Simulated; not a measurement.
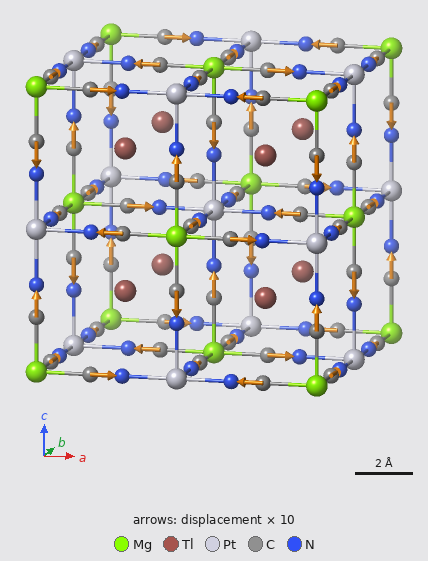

A relaxation of a crystal of MgTl2PtC6N6 (a generated structure, set up in Fm-3m) (coarse preliminary run). The starting structure is drawn; orange arrows show the displacements (the part carried along by the change of the cell is left out), 10 times their true length.

The picture is a ball-and-stick view of the conventional cell (4 times the calculation's cell), seen slightly off an axis. Lengths and directions refer to the drawn axes.

Level of theory: DFT PBE, scalar-relativistic, plane waves, PAW. Settings: plane-wave cutoff 420 eV; k-point mesh 4 × 4 × 4; occupations gaussian; smearing width 0.1 eV; collinear spin; cell and atoms relaxed; force threshold 0.04 eV/Å; at most 70 steps.

Which element moves most?

Answer. Carbon: up to 0.099 Å, against 0.006 Å for nitrogen.

Describe the change and its energy.

Answer. The largest moves relative to the cell, 0.099 Å, are those of C atoms. By element the largest moves are C 0.099 Å, N 0.006 Å. Tl and Pt and Mg stay in place. The volume changes by +29.8 %, with a = b = c 10.315 → 11.253 Å (+9.1 %). Some distances before and after: C–Mg 1.980 → 2.259 Å, N–Pt 2.007 → 2.196 Å. The space group stays Fm-3m (No. 225). After 5 accepted moves (7 points after the start) the energy has fallen by 217 meV per atom. Largest force component: 2.2 eV/Å at the start, 0.015 eV/Å at the end. The pressure goes from 13.24 to 0.32 GPa. The SCF was repeated twice at an unchanged geometry on a basis and grid sized afresh for the cell, which shifted the energy by 24.6 meV per atom at most.

Run time: the PBE cell relaxation behind this (16 atoms in its input) took 1.7 min of wall time on one thread of Intel Xeon 6975P-C (Granite Rapids), with a peak memory of 0.9 GiB. Launch command: `dft run input.yaml --threads 1 --pin off --max-ram 2560MiB --backend cpu --events-out ev --progress --plain --runs-dir out`. The host was shared, so the time is rough. The program was a development build.
